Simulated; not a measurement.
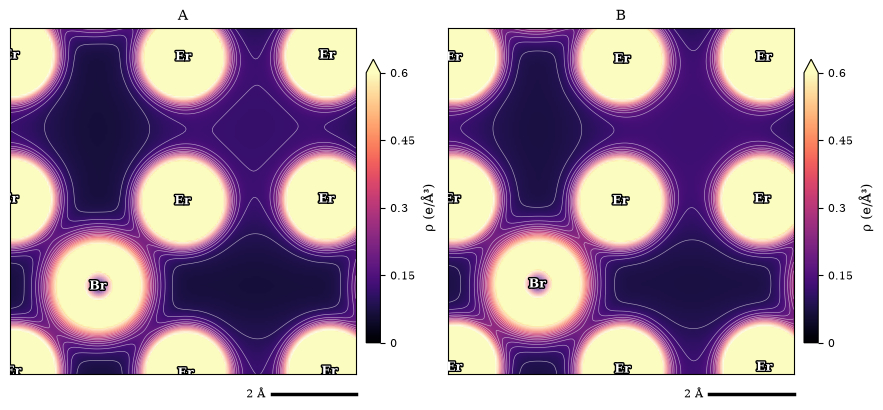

Er$_{4}$Br. The valence pseudo-density of two cells that differ in size, on the (111) plane of each (indices in the axes of the calculation cell), at one length scale and on one colour scale: A has 29.9 Å³ an atom and B 28.1.

Space group Cmmm; a generated structure, not necessarily the stable one; computed without spin polarisation; no Hubbard U on the f states and no spin–orbit coupling.

These are results of DFT PBE, scalar-relativistic, plane waves, PAW; 4f electrons in the core of a trivalent norm-conserving potential, not measurements.

The larger cell:

```
Er Br
1.0
     3.98362   -5.29170    0.00000
     3.98362    5.29170    0.00000
     0.00000    0.00000    3.54374
Er Br
4 1
Direct
  0.76963 0.23037 0.50000
  0.20474 0.20474 0.00000
  0.79526 0.79526 0.00000
  0.23037 0.76963 0.50000
  0.50000 0.50000 0.50000
```

The smaller cell: a = 6.498 Å, b = 6.498 Å, c = 3.467 Å, α = 90.00°, β = 90.00°, γ = 106.41°.

### What does the compression do to the bonding and the properties?

From the larger cell to the smaller, the shortest Er–Br contact goes from 2.85 to 2.79 Å, and the density at its midpoint from 0.23 to 0.25 e/Å³; the pressure goes from 0.0 to 3.1 GPa.

Wall time of the runs with 5 atoms in the input: PBE fixed-volume relaxation, 4.5 min; PBE cell relaxation, 5.5 min. They ran on one thread of Intel Xeon Platinum 8259CL (Skylake/Cascade Lake). The times give a sense of scale, and aren't a controlled comparison. The hosts were shared with other jobs. The program was a development build.
